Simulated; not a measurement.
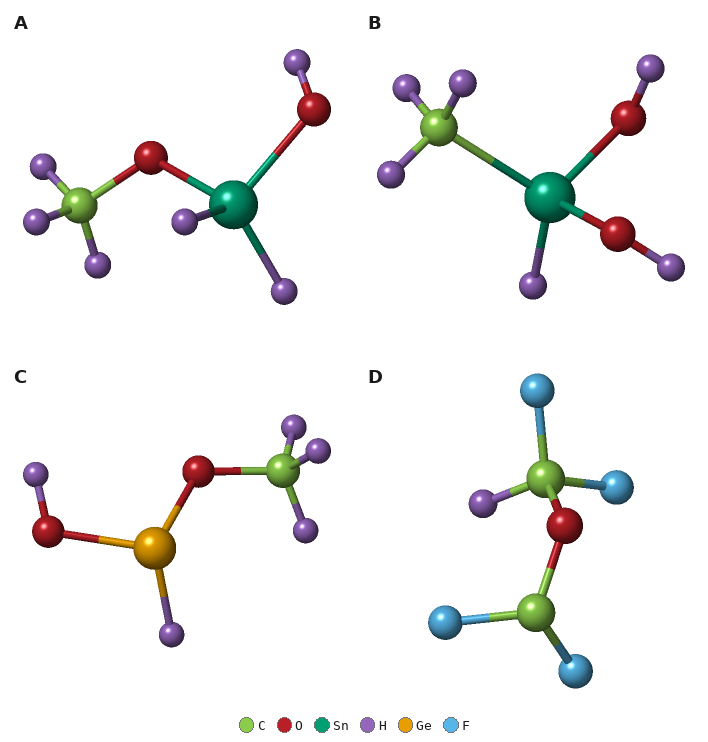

Figure made from data computed with an electronic-structure code.

```xyz
10
charge 0, multiplicity 1
C    -1.3176   -0.3648    1.0513
O    -0.7605    0.1401   -0.1343
Sn    1.1756    0.0960   -0.4513
O     1.2829    0.9230   -2.2165
H    -2.4029   -0.2368    1.0034
H    -0.9602    0.1660    1.9451
H    -1.1160   -1.4365    1.1897
H     1.9766    1.0776    0.6919
H     1.7138   -1.5212   -0.5394
H     0.4083    1.1565   -2.5399
```

### Which panel shows the molecule in this file?

A. The file holds CH6O2Sn, `C[O][SnH2][OH]`.

Time and hardware: 4 timed runs behind this took 6 s to 1.7 min of wall time each, on one NVIDIA H100 GPU, with 2 threads of AMD EPYC 7R13. Shared hosts and GPUs; development build.
